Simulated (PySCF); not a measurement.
## Two runs on HF

System: HF.
Method of run 1: RKS PBE-D4/def2-TZVPP, density fitting (PySCF 2.14.0).

The geometry comes from this level: PBE0-D4/def2-TZVP. Text and figures count atoms from 1; the logs count them from 0 in places.

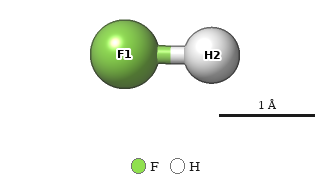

**Figure 1.** The input geometry (ball-and-stick view, seen on its broad side; atoms are numbered from 1 in the order of the input).

## Input, run 1
```python
import json, numpy as np
from pyscf import gto, scf, dft, mp, cc
EV, BOHR = 27.211386245988, 0.529177210903
mol = gto.M(atom="""
F 1.355267 -1.749315 -1.197770
H 1.043867 -0.886675 -1.124025
""", basis="def2-tzvpp", charge=0, spin=0, max_memory=8670, verbose=0)
def mean_field(mol, dm=None):
    mf = dft.RKS(mol, xc="pbe").density_fit()
    mf.conv_tol = 1e-9; mf.grids.level = 4
    mf.kernel(dm0=dm)
    if not mf.converged: mf = mf.newton().run(mf.mo_coeff, mf.mo_occ)
    assert mf.converged
    return mf
def d4(mol):
    from pyscf.dispersion.dftd4 import DFTD4Dispersion
    real = gto.M(atom=[(mol.atom_pure_symbol(i), mol.atom_coord(i)) for i in range(2)], unit='B', charge=mol.charge, spin=None, basis='def2-svp', verbose=0)
    r = DFTD4Dispersion(real, xc="pbe", atm=True).get_dispersion(grad=True); return r["energy"], r["gradient"]
def energy_and_gradient(mol, dm=None):
    mf = mean_field(mol, dm); e, g = d4(mol)
    return mf, (mf.e_tot + e) * EV, (mf.nuc_grad_method().kernel()[:2] + g) * EV / BOHR
out = {}
mf = mean_field(mol); e = d4(mol)[0]
out.update(energy=(mf.e_tot + e) * EV, converged=True, dispersion=e * EV)
out['s2'] = mf.spin_square()[0]; out['nelec'] = mol.nelec
print(f"Total energy {out['energy']:.6f} eV, <S^2> {out['s2']:.4f}")
json.dump(out, open("out.json", "w"), default=float)
```

Command:
```bash
OMP_NUM_THREADS=4 python run.py
```

Hardware: 4 threads of Arm Neoverse V2, 23 GiB of memory available, shared host.

## Output (run 1)
```
Total energy -2731.847384 eV, <S^2> 0.0000
```

The input of run 2 differs as follows (lines with − go, lines with + come):
```diff
-    mf = dft.RKS(mol, xc="pbe").density_fit()
+    mf = dft.RKS(mol, xc="pbe0").density_fit()
-    r = DFTD4Dispersion(real, xc="pbe", atm=True).get_dispersion(grad=True); return r["energy"], r["gradient"]
+    r = DFTD4Dispersion(real, xc="pbe0", atm=True).get_dispersion(grad=True); return r["energy"], r["gradient"]
```

Predict how the results change.

The total energies belong to different models, so their difference says nothing on which is more stable or more accurate. The functional changes from PBE to PBE0.

## Output (run 2)
```
Total energy -2731.863379 eV, <S^2> 0.0000
```

## The two runs side by side

| quantity | run 1 | run 2 |
| --- | --- | --- |
| outcome | converged | converged |
| total energy (hartree) | −100.393540 | −100.394127 |
| basis functions | 45 | 45 |
| wall time (shared host) | 0.8 s | 0.8 s |
